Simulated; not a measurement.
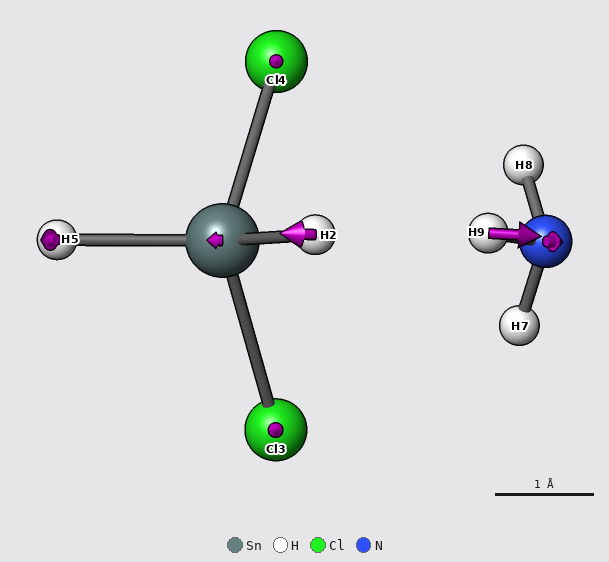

A relaxation of SnNH₅Cl₂. The starting structure is drawn; purple arrows show the displacements, at their true length. The two geometries are superimposed by the best rigid fit.

Style: ball-and-stick. Shown face on.

The run was meant to prepare an end point of a later path (reaction) calculation, from a guessed geometry; whether the relaxed structure still is that end point isn't judged here.

The calculation used an electronic-structure code, RKS CAM-B3LYP-D4/def2-SVP.

Input
```yaml
crystal:
  periodic: [false, false, false]
  atoms:
    - { symbol: Sn, position_ang: [-0.093784, -0.208379, -0.036114] }
    - { symbol: H, position_ang: [-0.065368, -0.04717, 1.682046] }
    - { symbol: Cl, position_ang: [2.10552, -0.31881, -0.834011] }
    - { symbol: Cl, position_ang: [-1.068156, 1.70725, -0.965439] }
    - { symbol: H, position_ang: [-0.918638, -1.546189, -0.683116] }
    - { symbol: "N", position_ang: [1.434249, 2.279208, 1.511006] }
    - { symbol: H, position_ang: [2.162686, 1.822251, 0.964583] }
    - { symbol: H, position_ang: [0.813963, 2.763306, 0.864138] }
    - { symbol: H, position_ang: [0.882828, 1.538234, 1.979207] }
basis:
  gaussian: { orbitals: def2-SVP }
hamiltonian:
  xc: cam_b3lyp
  dispersion: d4
relax:
  f_tol: 0.03
  max_steps: 50
```

Launched with:
```bash
dft run input.yaml --threads 4 --pin off --max-ram 5120MiB --backend cpu --events-out ev --progress --plain --runs-dir out
```

Which element moves most?

Answer. Hydrogen: up to 0.56 Å, against 0.24 Å for nitrogen.

Describe the change and its energy.

Answer. The energy falls by 0.129 eV in 6 geometry steps. The largest force component goes from 0.82 to 0.0078 eV/Å. H9 moves most after the best rigid fit: 0.56 Å. By element the largest moves are H 0.56 Å, N 0.24 Å, Sn 0.17 Å, Cl 0.14 Å. Near-neighbour distances that change, for instance: Sn1–H2 1.726 → 1.695 Å, N6–H9 1.036 → 1.017 Å. The run took 15 s on 4 threads of Arm Neoverse V1, with other jobs on the host, peak memory 0.29 GiB.
